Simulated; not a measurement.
# States layer by layer in Si/Ni(100)

The density of states of Si/Ni(100), projected onto the atoms of each layer (LDA, 6 × 6 k-points in the plane). Symbols along the top name the layers, the dashed line is the Fermi level. The brightest or darkest 1 % of values share one colour.

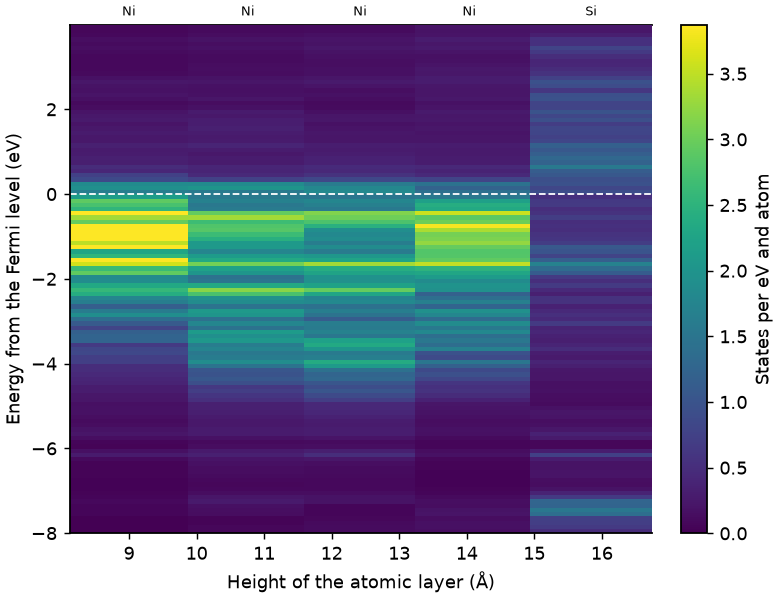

Within 1 eV of the Fermi level the Ni layer at 9.0 Å has the most states, 2.10 per eV and atom, and the Si layer at 15.8 Å (one atom a cell, where full layers have four) the fewest, 0.84. There is one Si atom to 24.8 Å² of surface. Si sits on the upper face alone, on top of metal atoms; whether it would rather sit elsewhere isn't told here. The lower face is bare.

Unless a measurement is named, the values are calculated.

Cost of the run (relaxation of atoms and DOS, LDA, spin-polarised, SiNi16, 17 atoms, k-mesh 6×6×1, cutoff 420 eV): 13 min of wall time on 4 threads of Arm Neoverse V2, shared host.
